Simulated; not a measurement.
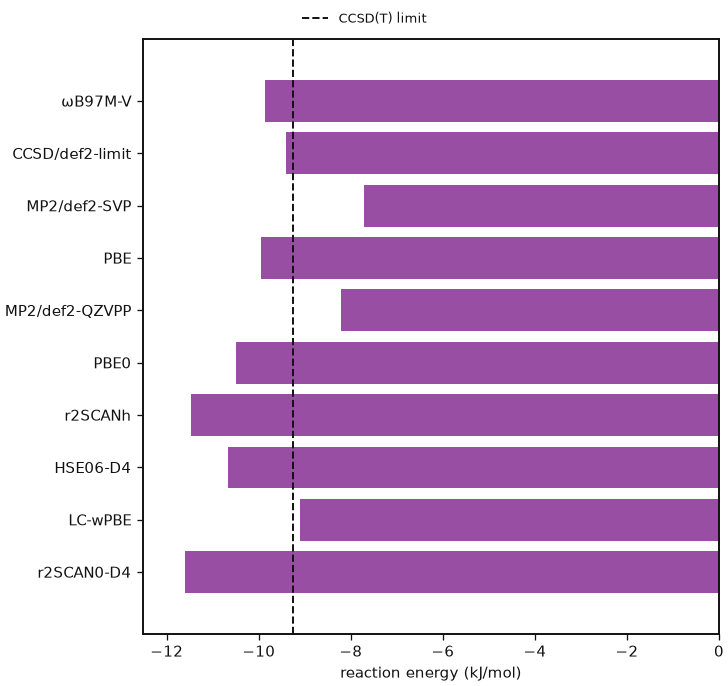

Electronic reaction energy of CH₅FSi (C[SiH2]F) + BSiH₄OF (B[SiH](O)F) → CH₅FOSi (C[SiH](O)F) + BSiH₄F (B[SiH2]F) (SMILES in brackets) at several levels (functionals in def2-TZVPP unless a basis is named), isolated molecules at PBE0-D4 triple-zeta geometries, minima by their frequencies, no zero-point or thermal terms. The line is frozen-core CCSD(T) at the basis limit (MP2 extrapolated from triple and quadruple zeta, plus CCSD(T) less MP2 in a smaller set). No dispersion term is added to PBE, PBE0, r2SCANh and LC-wPBE. The distance of MP2/def2-SVP and MP2/def2-QZVPP to the limit includes basis error.

Q: What range do the values span, the line included?

A: From −11.6 kJ/mol (r2SCAN0-D4) to −7.7 kJ/mol (MP2/def2-SVP).

Q: Which level comes closest to the line (CCSD(T) limit), and which misses most?

A: Closest CCSD/def2-limit (−9.4 kJ/mol) and LC-wPBE (−9.1 kJ/mol), against −9.3 kJ/mol; farthest r2SCAN0-D4 (−11.6 kJ/mol).
